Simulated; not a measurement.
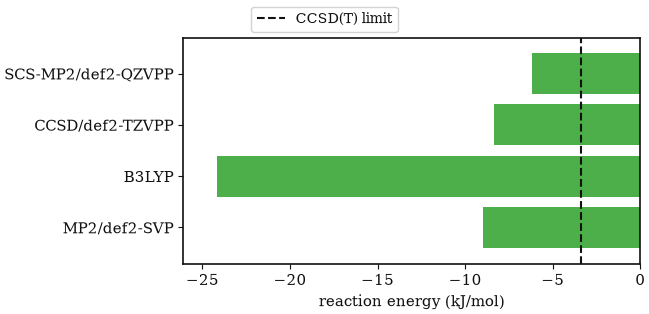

Electronic reaction energy of C₂H₆Cl₂InN (C[N](C)[In]([Cl])[Cl]) + H₂O (O) → InHOCl₂ ([OH][In]([Cl])[Cl]) + C₂H₇N (CNC) (SMILES in brackets) at several levels (functionals in def2-TZVPP unless a basis is named), isolated molecules at PBE0-D4 triple-zeta geometries, minima by their frequencies, no zero-point or thermal terms. The line is frozen-core CCSD(T) at the basis limit (MP2 extrapolated from triple and quadruple zeta, plus CCSD(T) less MP2 in a smaller set). The distance of SCS-MP2/def2-QZVPP, CCSD/def2-TZVPP and MP2/def2-SVP to the limit includes basis error. Core potentials past Kr.

What range do the values span, the line included?

Answer. From −24.2 kJ/mol (B3LYP) to −3.4 kJ/mol (CCSD(T) limit).

Give the values.

Answer.
```csv
level,kJ/mol,less CCSD(T) limit
SCS-MP2/def2-QZVPP,−6.2,−2.8
CCSD/def2-TZVPP,−8.3,−4.9
B3LYP,−24.2,−20.8
MP2/def2-SVP,−9.0,−5.6
CCSD(T) limit,−3.4,0.0
```

Known limits of this run: outer-core shells are correlated without core-valence functions, which makes the correlated values less sure; spin-orbit coupling is left out, and with In it can shift these values; one conformer of each flexible molecule.
